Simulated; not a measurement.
# Cd5Te3Se2: from a guess to a relaxed structure

The task: take a trial cell of Cd5Te3Se2 to zero force and stress.

Computed with an electronic-structure code (DFT PBE, scalar-relativistic, plane waves, PAW, unless a step's input says otherwise).

### Step 1. The system as given

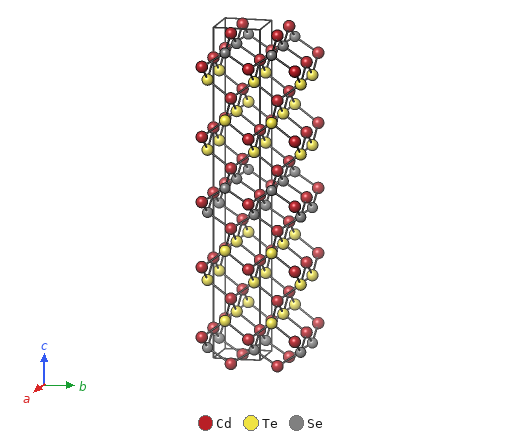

Start, viewed slightly off an axis; cadmium red, tellurium yellow, selenium grey. 2×2×1 cells are drawn. Atoms on the faces are drawn again on the opposite ones. The cell drawn here is the conventional one.

Structure file:

```cif
data_structure
_symmetry_space_group_name_H-M 'P 1'
_symmetry_Int_Tables_number 1
_cell_length_a 16.3856
_cell_length_b 16.3856
_cell_length_c 16.3856
_cell_angle_alpha 163.977
_cell_angle_beta 163.977
_cell_angle_gamma 22.734
_cell_volume 335.09
loop_
_atom_site_label
_atom_site_type_symbol
_atom_site_fract_x
_atom_site_fract_y
_atom_site_fract_z
_atom_site_occupancy
Cd1 Cd 0.90887 0.90887 0.00000 1
Cd2 Cd 0.50000 0.50000 0.00000 1
Cd3 Cd 0.09113 0.09113 0.00000 1
Cd4 Cd 0.69693 0.69693 0.00000 1
Cd5 Cd 0.30307 0.30307 0.00000 1
Te1 Te 0.64402 0.14402 0.50000 1
Te2 Te 0.25000 0.75000 0.50000 1
Te3 Te 0.85598 0.35598 0.50000 1
Se1 Se 0.45459 0.95459 0.50000 1
Se2 Se 0.04541 0.54541 0.50000 1
```

The start is the relaxed end of an invented cell (made as: elements ordered on the sites of the CdSe type, Se/Te on Se (I-4m2, No. 119)), taken up again for a closer look.

### Step 2. Probe: one point on a coarse mesh

input.yaml reads:

```yaml
crystal:
  lattice:
    - [-2.283619, 2.283619, 16.0641649]
    - [2.283619, -2.283619, 16.0641649]
    - [2.283619, 2.283619, -16.0641649]
  atoms:
    - { symbol: Cd, position: [0.90887, 0.90887, 0.0] }
    - { symbol: Cd, position: [0.5, 0.5, 0.0] }
    - { symbol: Cd, position: [0.09113, 0.09113, 0.0] }
    - { symbol: Cd, position: [0.696929, 0.696929, 0.0] }
    - { symbol: Cd, position: [0.303071, 0.303071, 0.0] }
    - { symbol: Te, position: [0.644019, 0.144019, 0.5] }
    - { symbol: Te, position: [0.25, 0.75, 0.5] }
    - { symbol: Te, position: [0.855981, 0.355981, 0.5] }
    - { symbol: Se, position: [0.454591, 0.954591, 0.5] }
    - { symbol: Se, position: [0.045409, 0.545409, 0.5] }
basis:
  ecutwfc: 420
kpoints:
  mp_grid: { grid: [6, 6, 6] }
hamiltonian:
  xc: pbe
scf:
  occupations: { method: gaussian, width: 0.1 }
  lower_state_search: "off"
output:
  forces: true
  stress: true
  eigenvalues: true
```

Command:

```console
$ dft run input.yaml --threads 4 --pin off --max-ram 8192MiB --backend cpu --events-out ev --progress --plain --runs-dir out
```

Standard output, shortened:

```text
[...]
SCF converged after 8 iterations
Free energy (F): -73155.503465 eV
[...]
E sigma→0 (E₀):  -73155.503460 eV
Entropy (-TS):   -0.000011 eV (-0.001 meV/atom)
Fermi energy:    6.987958 eV
[...]
--- Forces (eV/Å), atoms counted from 1 ---
  atom   1  Cd    -0.00000000     0.00000000    -0.00443780
  atom   2  Cd    -0.00000000     0.00000000    -0.00000000
  atom   3  Cd    -0.00000000    -0.00000000     0.00443780
  atom   4  Cd    -0.00000000     0.00000000     0.00123530
  atom   5  Cd    -0.00000000     0.00000000    -0.00123530
  atom   6  Te     0.00000000     0.00000000    -0.00363874
  atom   7  Te     0.00000000    -0.00000000     0.00000000
  atom   8  Te    -0.00000000     0.00000000     0.00363874
[...]
--- Stress (GPa, compression-positive) ---
        0.029577       0.000000      -0.000000
        0.000000       0.029577       0.000000
       -0.000000       0.000000      -0.019323
  P = ⅓ Tr σ = 0.0133 GPa (0.133 kbar)
--- Band table (eV; the first three rows and the last of 30) ---
[...]
```

Wall time 37 s (4 threads of Intel Xeon Platinum 8259CL at 2.50GHz (Skylake/Cascade Lake), shared host); peak memory 1.4 GiB.

From the probe: pressure 0.0 GPa, largest force 0.00 eV/Å, gap on this mesh 0.43 eV. The relaxation goes to the converged mesh at once.

[end of part 1 of 2]
